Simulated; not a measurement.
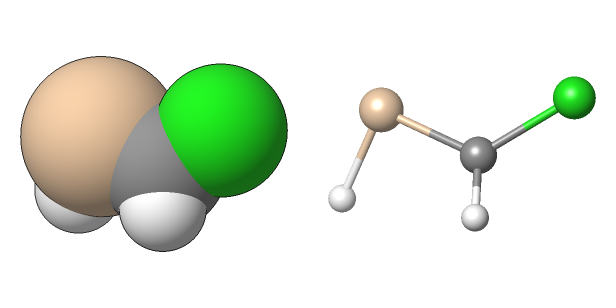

Simulated data, not a measurement (program: the program).

Two views of one molecule. Colours: silicon light orange, carbon grey, chlorine green, hydrogen white.

The species is neutral and a spin doublet.

**What is the molecular formula?**

CH2ClSi, 5 atoms: 1 carbon, 2 hydrogen, 1 chlorine and 1 silicon.

**Count the bonded pairs by element.**

1 C–Si, 1 C–Cl, 1 Si–H, 1 C–H. Sticks follow a distance rule.

**How many atoms are distinct by symmetry?**

5: 1 Si, 1 C, 1 Cl, 1 H, 1 H.

**Give the symmetry (Schoenflies symbol).**

C1.

Time and hardware: the run behind this (5 atoms in its input) took 21 s of wall time on 2 threads of Arm Neoverse V1. The host was shared with other jobs. The program was a development build.
